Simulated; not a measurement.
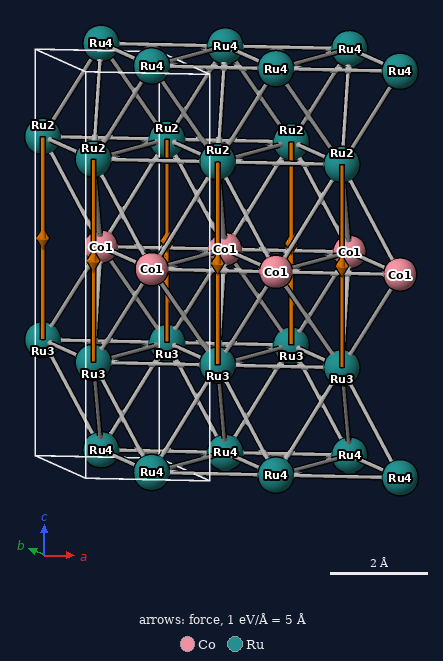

Starting geometry of solid CoRu3 (a generated structure, set up in P-6m2) (coarse preliminary run) with the computed forces as orange arrows. A ball-and-stick model of the cell of the calculation, repeated 3 × 2 × 1 with one cell outlined, seen slightly off an axis.

Theory: DFT PBE, scalar-relativistic, plane waves, PAW. (plane-wave cutoff 420 eV; k-point mesh 6 × 6 × 2; occupations gaussian; smearing width 0.1 eV; collinear spin; cell and atoms relaxed; force threshold 0.04 eV/Å; at most 70 steps)

What follows when this structure is relaxed?

Answer. It isn't relaxed: the largest force vector, on Ru atoms, is 0.49 eV/Å. The atoms end up moving mostly along the starting forces (cosine between the two patterns 1.00). The largest moves relative to the cell, 0.036 Å, are those of Ru2 and Ru3. Ru3 goes along +c. Co stays in place. The drawn cell changes as follows: a = b 2.601 → 2.695 Å (+3.6 %), c 8.631 → 8.395 Å (−2.7 %); the volume changes by +4.4 %. Some distances before and after: Ru2–Ru2 2.601 → 2.695 Å, Co1–Co1 2.601 → 2.695 Å, Co1–Ru2 2.629 → 2.584 Å, Ru2–Ru4 2.629 → 2.642 Å. The space group stays P-6m2 (No. 187). Over 3 accepted moves (4 points after the start) the energy falls by 73.9 meV per atom. The largest force component goes from 0.49 to 0.0093 eV/Å. The pressure goes from 15.99 to 0.10 GPa. At 1 point the geometry stayed and the basis and grid were re-selected for the new cell (energy shift of 0.5 meV per atom at most each time). Cost: 18 s on 4 threads of Intel(R) Xeon(R) Processor @ 2.70GHz, with other jobs on the host, peak memory 0.42 GiB.

Limits of the set-up: the k-point mesh may be coarse for a cell with partly filled bands.
